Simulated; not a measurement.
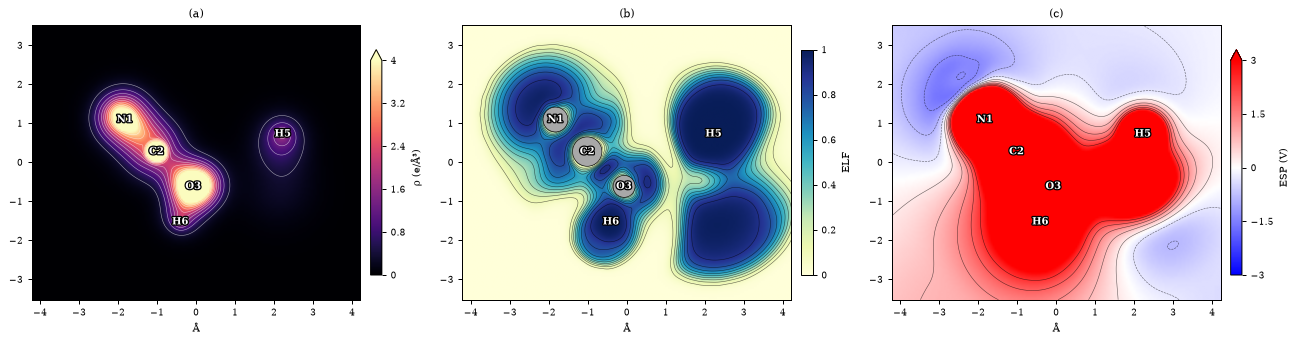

CH3NOSi. (a) electron density; (b) ELF; (c) electrostatic potential on the plane of atoms C2, O3 and H6. Grey discs cover the atomic cores in the ELF map.

These are results of an electronic-structure code, RKS PBE0-D4/def2-SVP, not measurements.

```xyz
7

N     2.1733   -1.3684    0.7959
C     1.0485   -1.1084    0.7125
O    -0.2085   -0.8088    0.5747
Si   -1.1197    0.7837   -0.7979
H    -0.5096   -0.0197   -1.9467
H    -0.7271   -0.9963    1.3740
H     0.1796    1.5574   -0.5590
```

**Read the bonding off the picture.**

- The plane passes through N, C, O and H nuclei.
- C–N (1.16 Å): ρ is about 3.4 e/Å³ halfway; the ELF peaks at about 0.85 between the atoms (a multiple bond).
- C–O (1.30 Å): ρ is about 2.6 e/Å³ halfway; the ELF peaks at about 0.90 between the atoms; a polar covalent bond.
- O–H (0.97 Å): the density is about 3.7 e/Å³ at the midpoint; the ELF climbs to about 1 towards the hydrogen, as it does in any bond to H: an ordinary covalent bond to hydrogen.
- The ELF also peaks beside N1, away from the bonds: lone-pair regions.
- Outside the dense part of the molecule the potential is most negative (−1.6 V) near N1.

Run time: the PBE0-D4/def2-SVP relaxation behind this (7 atoms in its input) took 39 s (wall time) on one thread of Arm Neoverse V2, with a peak memory of 0.16 GiB. The command was `dft run input.yaml --threads 1 --pin off --max-ram 2048MiB --backend cpu --events-out ev --progress --plain --runs-dir out`. The host was shared with other jobs. The program was a development build.
